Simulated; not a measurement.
# Infrared and Raman spectrum of ScBi from first principles

ScBi, cubic, space group F4̄3m (No. 216), with a = 6.639 Å. Zone-centre modes computed with PBEsol by linear response (a plane-wave cutoff of 1061 eV and 8 × 8 × 8 k-points), at the computed lattice constants. Each line is drawn with a width of 6 cm⁻¹, chosen for the plot; the lines are those of transverse modes, and the longitudinal ones of polar modes lie higher.

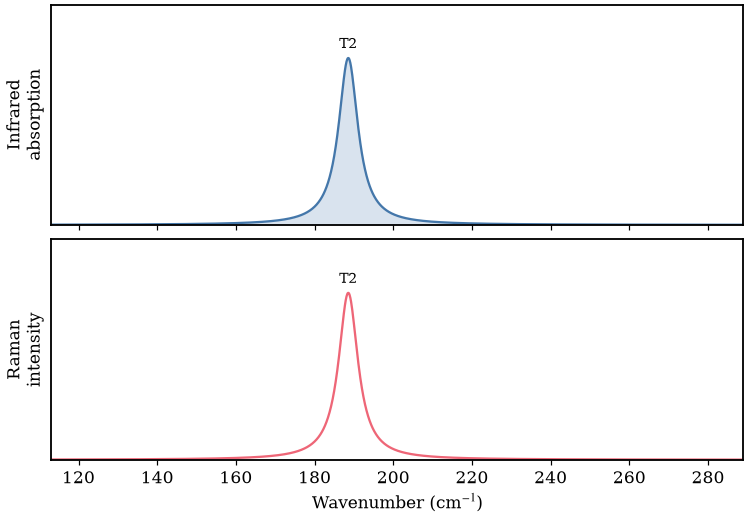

With two atoms in the primitive cell there are 3 optical modes. The two transverse ones lie at 188.6 cm⁻¹; the longitudinal one is lifted by its electric field. The crystal lacks a centre of inversion, which lets a mode appear in both spectra: 189 cm⁻¹. The vibrations raise the dielectric constant from 10.38 (electrons alone) to 13.96. By the Lyddane–Sachs–Teller relation the longitudinal partner of the single infrared mode then lies at 219 cm⁻¹.

This is a hypothetical crystal: its structure was drawn up for calculations, not measured.

The run (DFPT phonons and Raman tensors, PBEsol, ScBi, 2 atoms, k-mesh 8×8×8, cutoff 1061.2 eV) took 3.2 min on 4 threads of Arm Neoverse V2, shared host.
